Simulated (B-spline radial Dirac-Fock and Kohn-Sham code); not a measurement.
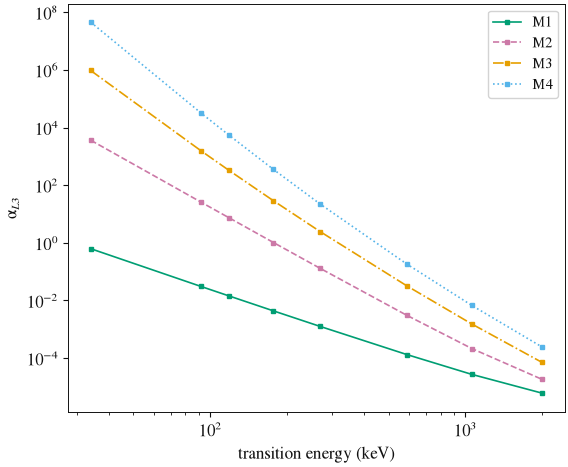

L3-subshell internal conversion coefficients against transition energy, at the marked points and joined by straight lines (also across edges). System: berkelium (Z = 97). Method: a Dirac–Hartree–Slater potential of the neutral atom, no hole, surface-current nucleus (computed with a B-spline radial atomic code).

Describe what the figure shows.

M1 goes from 0.623 at 34.0 keV to 6.04 × 10⁻⁶ at 2000 keV; M2 goes from 3620 at 34.0 keV to 1.81 × 10⁻⁵ at 2000 keV; M3 goes from 951000 at 34.0 keV to 7.02 × 10⁻⁵ at 2000 keV; M4 goes from 4.53 × 10⁷ at 34.0 keV to 2.41 × 10⁻⁴ at 2000 keV.
